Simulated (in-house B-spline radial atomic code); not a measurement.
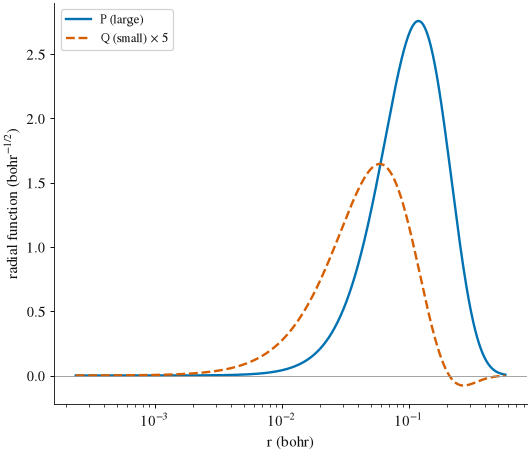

The Po⁶³⁺ ion; electrons: [Ar] 3d3 (open shells shared over both j by 2j + 1). Theory: Dirac-Hartree-Fock, average of configuration, Fermi nucleus, basis-set limit (computed with an in-house B-spline radial code).

```
Z = 84
electrons = 21.0
configuration = [Ar] 3d3
hamiltonian = dirac
method = hf
spin_polarised = False
nucleus = fermi
rms_radius = 5.5628
mass_number = 209
atomic_mass = 208.982430361
speed_of_light = 137.035999084
```

The plot shows the large and small radial components of one occupied spinor.

Q: Which spinor (n, l, j) is it?

Answer: It is 3d3/2. The spinor has κ = 2: the large component has l = 2 and 0 radial nodes, the small one has l = 1. The small component carries 0.80 % of the norm; ⟨r⟩ = 0.141 bohr and the eigenvalue is −7030 eV. The nodes of P give n − l − 1 and its extent picks the shell; Q has as many nodes as P for κ < 0 and one more for κ > 0.

Timing: a run of the calculation behind this took 0.41 s (wall time) on one thread (processor not recorded).
